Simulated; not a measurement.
# Simulated STM of Rh(111)-(2x1)-Si surface alloy, part 2 of 3

Aim: Tersoff-Hamann images and vacuum spectra of Rh(111)-(2x1)-Si surface alloy.

Plane-wave DFT, PBE, built-in PAW (the session's first sound run).

So far, work function, upper face (eV): step 2 (relaxation) 4.86.

### 3. Band densities for the images

This step: plane-wave DFT, PBE, built-in PAW; Tersoff-Hamann images.

In the Tersoff-Hamann model the current follows the density of the states between the Fermi level and the bias, at the tip's place. That density is a faint tail, so the mesh is dense, empty bands are added and converged tightly, and narrow windows give the spectrum.

The input, input.yaml:

```yaml
crystal:
  lattice:
    - [5.3740115369, 0.0, 0.0]
    - [1.3435028843, 2.3270152556, 0.0]
    - [0.0, 0.0, 23.8817930688]
  atoms:
    - { symbol: Rh, position: [0.0, 0.0, 0.3559196739] }
    - { symbol: Rh, position: [0.5, 0.0, 0.3559196739] }
    - { symbol: Rh, position: [0.16666667, 0.33333333, 0.4477859343] }
    - { symbol: Rh, position: [0.66666667, 0.33333333, 0.4477859343] }
    - { symbol: Rh, position: [0.3357367561, 0.6642632439, 0.5421123908] }
    - { symbol: Rh, position: [0.8349602682, 0.6650397318, 0.5407233405] }
    - { symbol: Rh, position: [0.0051953879, -0.0051953879, 0.6338109276] }
    - { symbol: Si, position: [0.4970275216, 0.0029724784, 0.6257160182] }
kpoints:
  mp_grid: { grid: [12, 24, 1] }
hamiltonian:
  xc: pbe
scf:
  occupations: { method: fermi_dirac, width: 0.05 }
  convergence: { dr2_threshold: 1.0e-09 }
  n_extra_bands: 18
efield:
  axis: 3
  dipole_correction: true
  ramp_position: 0.97
  ramp_width: 0.06
output:
  band_densities:
    - { e_range: [-0.05, 0] }
    - { e_range: [-0.4, 0] }
    - { e_range: [-1.2, 0] }
    - { e_range: [0, 0.05] }
    - { e_range: [0, 0.4] }
    - { e_range: [0, 1.2] }
    - { e_range: [-2.0, -1.8] }
    - { e_range: [-1.8, -1.6] }
    - { e_range: [-1.6, -1.4] }
    - { e_range: [-1.4, -1.2] }
    - { e_range: [-1.2, -1.0] }
    - { e_range: [-1.0, -0.8] }
    - { e_range: [-0.8, -0.6] }
    - { e_range: [-0.6, -0.4] }
    - { e_range: [-0.4, -0.2] }
    - { e_range: [-0.2, 0.0] }
    - { e_range: [0.0, 0.2] }
    - { e_range: [0.2, 0.4] }
    - { e_range: [0.4, 0.6] }
    - { e_range: [0.6, 0.8] }
    - { e_range: [0.8, 1.0] }
    - { e_range: [1.0, 1.2] }
    - { e_range: [1.2, 1.4] }
    - { e_range: [1.4, 1.6] }
    - { e_range: [1.6, 1.8] }
    - { e_range: [1.8, 2.0] }
  band_residual_tolerance: 0.0001
  dos: { projected: true, e_range: [-5, 4] }
  write_potential: true
  write_density: true
  volumetric_format: npy
```

Command:

```bash
$ dft run input.yaml --threads 2 --pin off --max-ram 3072MiB --backend cpu --events-out ev --progress --plain --runs-dir out
```

Numbers of over 12 decimals in the logs are rounded to 6 here.

The program printed:

```text
[...]
Crystal: 8 atoms, lattice volume = 298.652 Å³
Basis set: ecut = 420 eV, 5837 PW (Γ)
Bands: 80, of which v1, the nominal top of the filled ones, is band 62 counted from 1 (61 counted from 0)
Symmetry: 2 space group operations
[...]
k-points: 85 of 288 (time reversal used)
[...]
SCF iter   1: F=—  HF=-45454.561111 eV  |F-HF|=—  |Δ(HF+E_count)|=         —  Δρ=1.16e-2  dr2=5.39e0  ethr=1.77e-3  p=0.047 e·Å  D=2.83e-2 V/Å  ΔV_dip=-0.68 eV  dr2_dipole=2.33e0  V_vac-E_F(+/−)=4.37/5.04 eV  ⟨swp⟩=8.7  Hψ=34026  notcnv=0  defer=288
[...]
SCF iter  12: F=-45454.495087 eV  HF=-45454.495087 eV  |F-HF|=1.24e-10  |Δ(HF+E_count)|=  9.17e-10  Δρ=1.71e-7  dr2=1.57e-10  ethr=1.00e-12  p=0.021 e·Å  D=1.25e-2 V/Å  ΔV_dip=-0.30 eV  dr2_dipole=8.95e-13  V_vac-E_F(+/−)=4.87/5.17 eV  ⟨swp⟩=20.9  Hψ=26967  notcnv=0
SCF 1 converged in 12 iterations: F = -45454.495087 eV  dr2 = 1.57e-10
[...]
SCF converged after 12 iterations
Free energy (F): -45454.495087 eV
[...]
Internal energy: -45454.404302 eV  (E = F + TS)
E sigma→0 (E₀):  -45454.449695 eV
Entropy (-TS):   -0.090785 eV (-11.348 meV/atom)
Fermi energy:    4.564575 eV
Dipole field:    D = 0.012539 V/Å  (p = 0.020695 e·Å, saw-weighted, corrected)
Work function:   Φ+ = 4.8710 eV   Φ− = 5.1705 eV
[...]
--- Band table (eV; the first three rows and the last of 85) ---
  k-point 0: bands = [... 58 lower, 4.1664, 4.2174, 4.3755, 4.7875, 4.8634, 4.9894, 5.0861, 5.1971, ... 14 higher]
  k-point 1: bands = [... 58 lower, 4.1292, 4.1967, 4.4007, 4.5437, 4.8077, 4.8935, 4.9381, 5.2307, ... 14 higher]
  k-point 2: bands = [... 58 lower, 4.0007, 4.2089, 4.2669, 4.4361, 4.5741, 4.8668, 4.9010, 4.9698, ... 14 higher]
  k-point 84: bands = [... 58 lower, 4.2020, 4.5930, 4.9483, 4.9702, 5.2069, 5.2972, 6.2431, 7.4151, ... 14 higher]
--- Band densities, each state counted as filled ---
  window                                       electrons  max residual (eV)  cut levels
  e_range: [-0.05, 0]                           0.618056             5.9e-6           0
  e_range: [-0.4, 0]                            4.402778             5.9e-6           0
  e_range: [-1.2, 0]                           13.534722             5.9e-6           0
  e_range: [0, 0.05]                            0.625000             1.1e-5           0
  e_range: [0, 0.4]                             5.152778             3.0e-5           0
  e_range: [0, 1.2]                            10.673611             4.5e-5           0
  e_range: [-2, -1.8]                           2.409722             3.3e-6           0
  e_range: [-1.8, -1.6]                         2.326389             3.1e-6           0
  e_range: [-1.6, -1.4]                         2.111111             3.3e-6           0
  e_range: [-1.4, -1.2]                         2.201389             3.3e-6           0
  e_range: [-1.2, -1]                           2.354167             3.3e-6           0
  e_range: [-1, -0.8]                           2.305556             3.3e-6           0
  e_range: [-0.8, -0.6]                         2.409722             3.3e-6           0
  e_range: [-0.6, -0.4]                         2.062500             3.3e-6           0
  e_range: [-0.4, -0.2]                         2.402778             3.3e-6           0
  e_range: [-0.2, 0]                            2.000000             5.9e-6           0
  e_range: [0, 0.2]                             2.416667             2.2e-5           0
  e_range: [0.2, 0.4]                           2.736111             3.0e-5           0
  e_range: [0.4, 0.6]                           2.250000             3.7e-5           0
  e_range: [0.6, 0.8]                           1.659722             4.5e-5           0
  e_range: [0.8, 1]                             0.840278             3.8e-5           0
  e_range: [1, 1.2]                             0.770833             4.0e-5           0
  e_range: [1.2, 1.4]                           0.611111             2.9e-5           0
  e_range: [1.4, 1.6]                           0.569444             3.1e-5           0
  e_range: [1.6, 1.8]                           0.534722             2.9e-5           0
  e_range: [1.8, 2]                             0.493056             3.8e-5           0
```

The job ended after 2.3 min (2 threads of Arm Neoverse V2, shared host; peak memory 2 GiB; 4.5 min of CPU time).

Numbers from this step:

| Property | Result |
| --- | --- |
| energy at zero smearing | -45454.4497 eV |
| work function, upper face | 4.871 eV |
| work function, lower face | 5.170 eV |
| dipole along the normal | 0.02070 e·Å |
| decay constant at -0.05 V | 1.161 Å⁻¹ |
| decay constant at -0.4 V | 1.186 Å⁻¹ |
| decay constant at -1.2 V | 1.218 Å⁻¹ |
| decay constant at +0.05 V | 1.177 Å⁻¹ |
| decay constant at +0.4 V | 1.174 Å⁻¹ |
| decay constant at +1.2 V | 1.121 Å⁻¹ |
| step between the vacuum levels | -0.2994 eV |

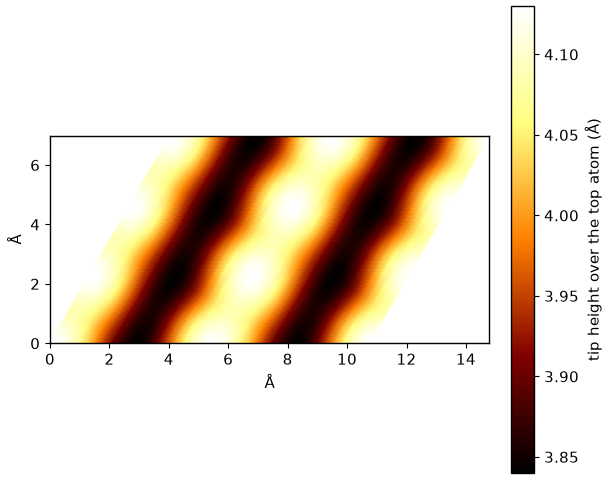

Tip height over the top atom over a1 and a2. Constant current at the density 1.434e-05 e/Å^3, sample bias +0.4 V. The cell is repeated, with its origin at the lower left corner.

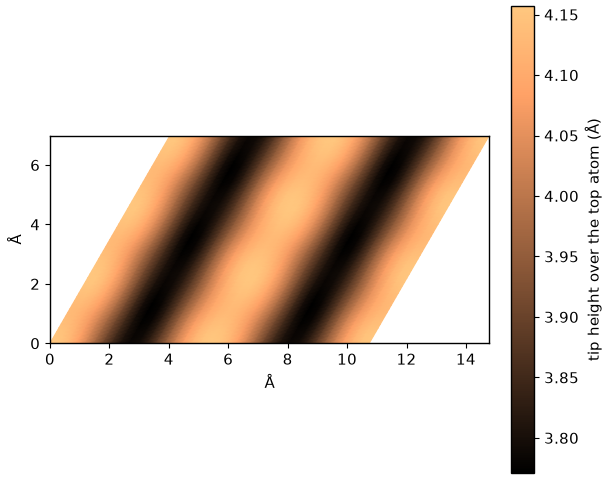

Tip height over the top atom over a1 and a2. Constant current at the density 5.234e-05 e/Å^3, sample bias +1.2 V. The cell is repeated, with its origin at the lower left corner.

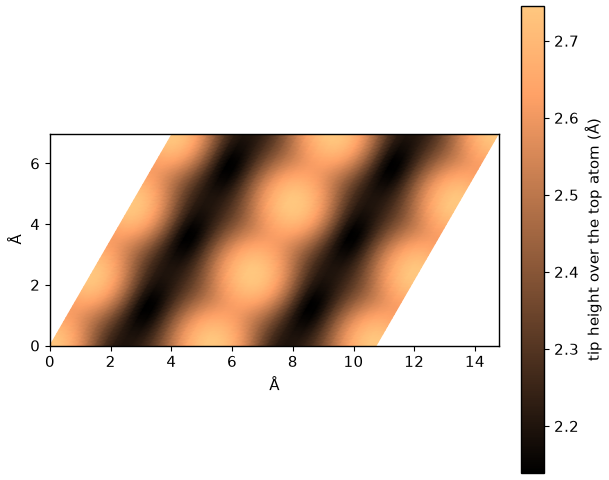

Tip height over the top atom over a1 and a2. Constant current at the density 7.220e-05 e/Å^3, sample bias -0.05 V. The cell is repeated, with its origin at the lower left corner.

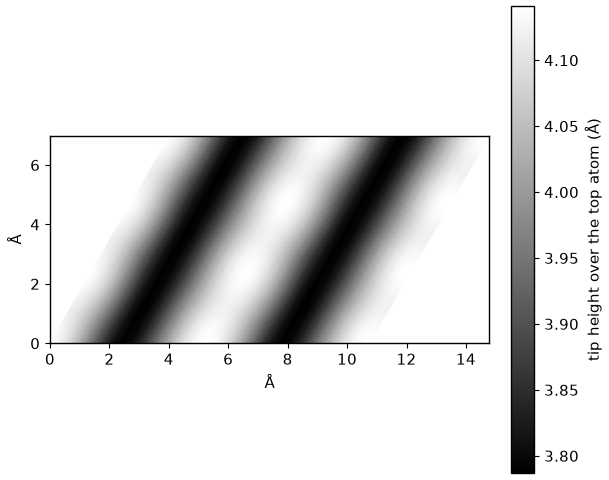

Tip height over the top atom over a1 and a2. Constant current at the density 1.838e-05 e/Å^3, sample bias -0.4 V. The cell is repeated, with its origin at the lower left corner.

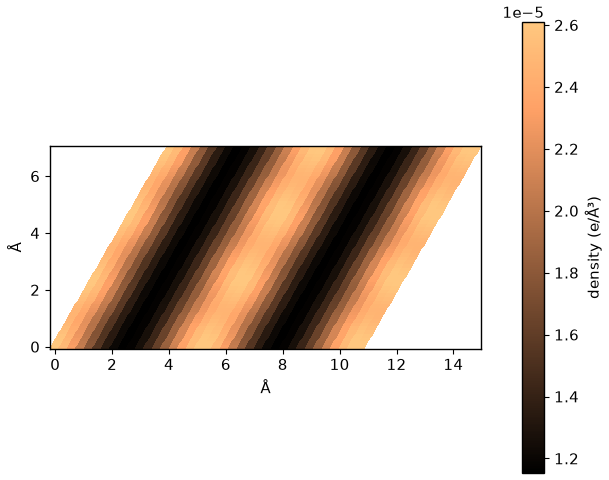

Density over a1 and a2. Constant height 4 Å over the top atom, sample bias -0.4 V. The cell is repeated, with its origin at the lower left corner.

The local density of states 4 A over the top atom by energy, zero at the Fermi level; values in e/(Å³ eV):

| energy (eV) | mean over the cell | over Si (atom 8) | over Rh (atom 7) |
| --- | --- | --- | --- |
| -1.90 | 8.1e-6 | 6.4e-6 | 9.1e-6 |
| -1.70 | 4.4e-6 | 2.9e-6 | 5.6e-6 |
| -1.50 | 5.1e-6 | 2.8e-6 | 7.1e-6 |
| -1.30 | 8.8e-6 | 7.0e-6 | 1.1e-5 |
| -1.10 | 1.7e-5 | 1.4e-5 | 2.0e-5 |
| -0.90 | 2.2e-5 | 1.7e-5 | 2.8e-5 |
| -0.70 | 2.5e-5 | 1.6e-5 | 3.5e-5 |
| -0.50 | 2.4e-5 | 1.7e-5 | 3.2e-5 |
| -0.30 | 4.2e-5 | 2.6e-5 | 6.2e-5 |
| -0.10 | 5.0e-5 | 3.3e-5 | 6.9e-5 |
| -0.03 | 4.8e-5 | 3.2e-5 | 6.7e-5 |
| 0.03 | 2.5e-5 | 1.7e-5 | 3.5e-5 |
| 0.10 | 3.6e-5 | 2.4e-5 | 5.1e-5 |
| 0.30 | 3.5e-5 | 2.7e-5 | 4.8e-5 |
| 0.50 | 3.0e-5 | 2.0e-5 | 4.2e-5 |
| 0.70 | 5.0e-5 | 2.6e-5 | 7.8e-5 |
| 0.90 | 4.9e-5 | 3.5e-5 | 6.5e-5 |
| 1.10 | 6.1e-5 | 3.2e-5 | 9.5e-5 |
| 1.30 | 4.4e-5 | 4.0e-5 | 5.2e-5 |
| 1.50 | 8.7e-5 | 5.7e-5 | 1.2e-4 |
| 1.70 | 3.3e-5 | 3.0e-5 | 3.9e-5 |
| 1.90 | 8.5e-5 | 6.3e-5 | 1.1e-4 |

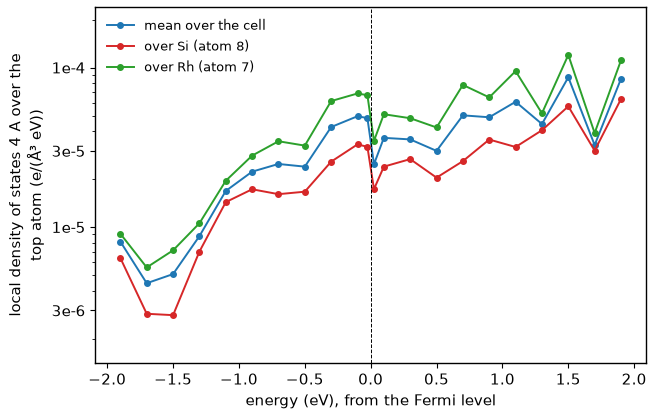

Local density of states 4 A over the top atom against energy.

States from -1.2 to 0 eV. The planar mean of the window's density by height over the top atom:

| height over the top atom (Å) | planar mean of the window's density (e/Å³) |
| --- | --- |
| 1.50 | 0.0127 |
| 1.75 | 0.00732 |
| 2.00 | 0.00413 |
| 2.25 | 0.00231 |
| 2.50 | 0.00129 |
| 2.75 | 7.2e-4 |
| 3.00 | 4.0e-4 |
| 3.25 | 2.2e-4 |
| 3.50 | 1.2e-4 |
| 3.75 | 6.6e-5 |
| 4.00 | 3.6e-5 |
| 4.25 | 1.9e-5 |
| 4.50 | 1.1e-5 |
| 4.75 | 5.7e-6 |
| 5.00 | 3.1e-6 |
| 5.25 | 1.6e-6 |
| 5.50 | 8.9e-7 |
| 5.75 | 4.8e-7 |
| 6.00 | 2.6e-7 |
| 6.25 | 1.4e-7 |
| 6.50 | 7.5e-8 |
| 6.75 | 4.1e-8 |
| 7.00 | 2.2e-8 |

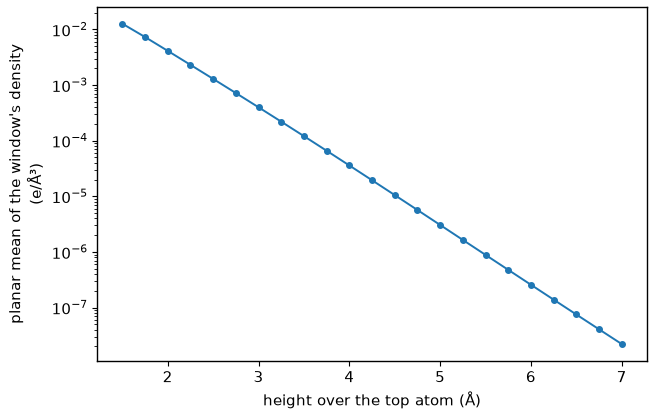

Planar mean of the window's density against height over the top atom.

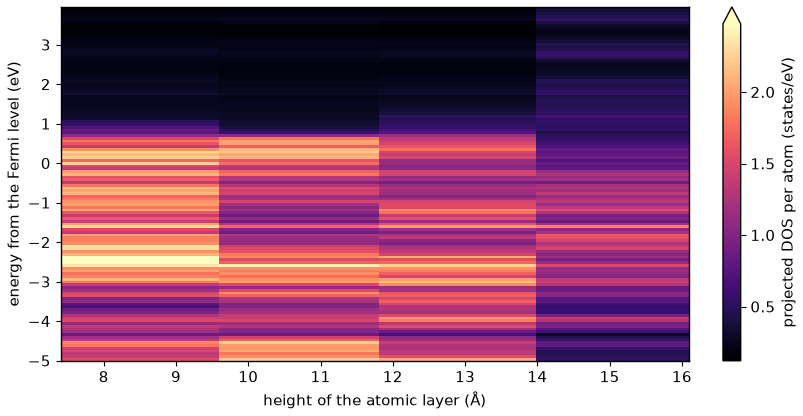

Projected DOS per atom over height of the atomic layer and energy from the Fermi level. Layers: Rh2 Rh2 Rh2 SiRh from below.

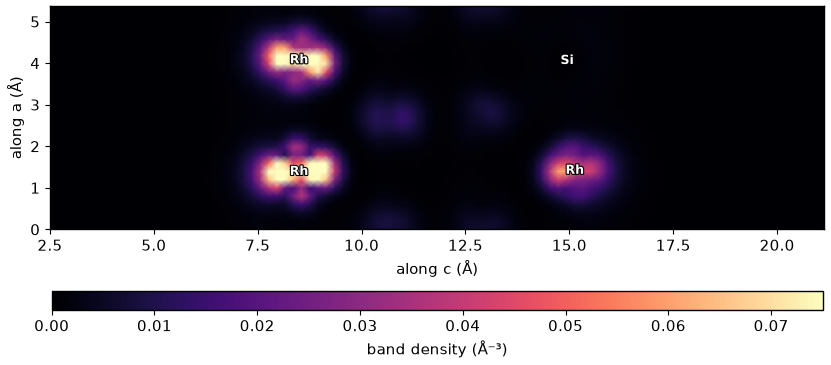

Band density in the ca plane at fractional y = 0.000, with atoms of Rh and Si within 0.2 Å of it. The map starts off the cell's origin, so that atoms lie inside it. The far vacuum is left out of the map.

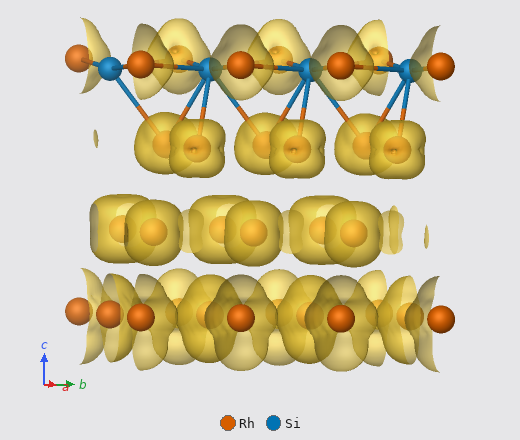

Surface of band density = 0.0075 Å⁻³, which holds about 70 % of the integral of its size. 1×3×1 cells are drawn.

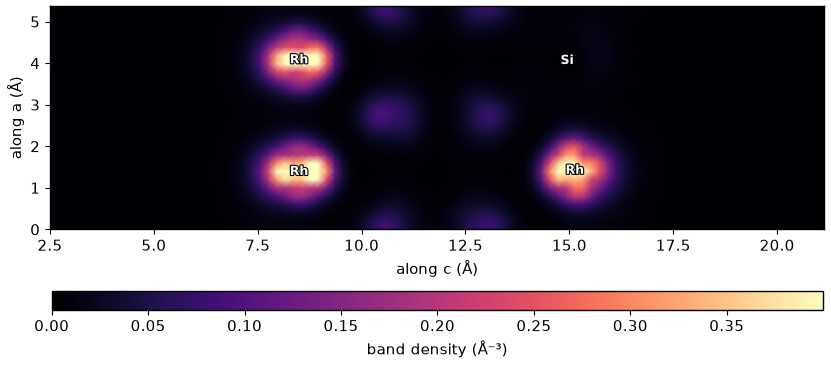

Band density in the ca plane at fractional y = 0.000, with atoms of Rh and Si within 0.2 Å of it. The map starts off the cell's origin, so that atoms lie inside it. The far vacuum is left out of the map.

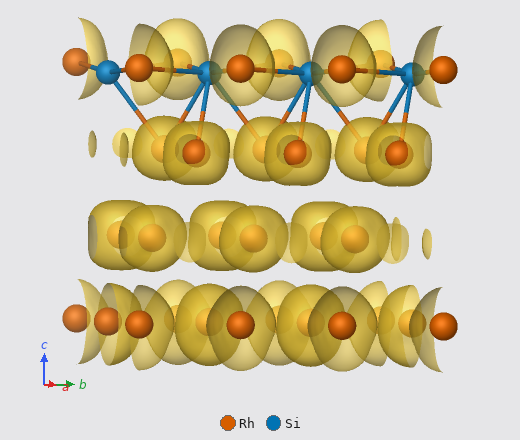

Surface of band density = 0.051 Å⁻³, which holds about 70 % of the integral of its size. 1×3×1 cells are drawn.

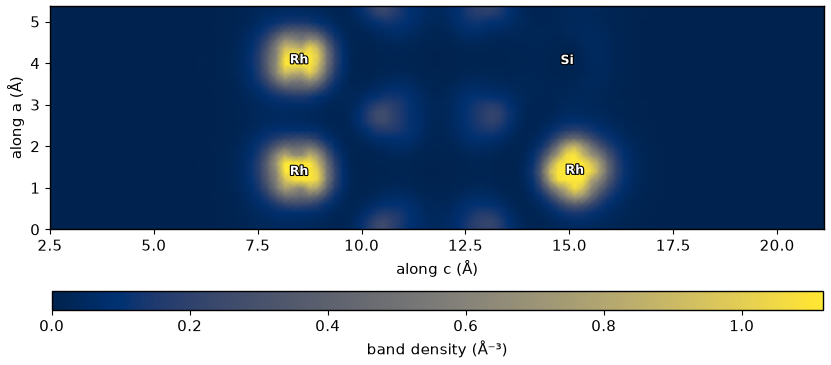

Band density in the ca plane at fractional y = 0.000, with atoms of Rh and Si within 0.2 Å of it. The map starts off the cell's origin, so that atoms lie inside it. The far vacuum is left out of the map.

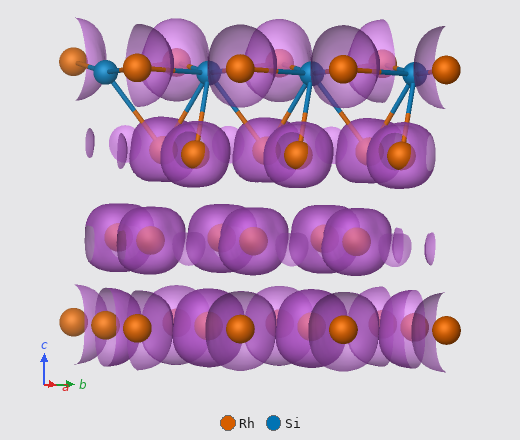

Surface of band density = 0.14 Å⁻³, which holds about 70 % of the integral of its size. 1×3×1 cells are drawn.

By hand: a state at energy E under a flat barrier decays with κ = 0.512 √(barrier in eV) Å⁻¹. For the window at +0.05 V the mean barrier is 4.87 − (+0.03) = 4.85 eV, so κ = 1.13 Å⁻¹ for states at the zone centre; the fit gives 1.18 Å⁻¹. It is larger, as for states with momentum along the surface, which decay faster.

Over the biases and setpoints the corrugation runs from 0.29 to 0.68 Å.

(Continued in part 3 of 3.)

[Logs are printed without paths, hosts, clocks, repeated set-up lines and the standing remarks that a program may print on its own settings, such as how far it seeks lower states.]

[Hosts, paths, dates, database ids (printed as entryN), source tags and the programs' standing remarks are cut or masked in the printed files.]
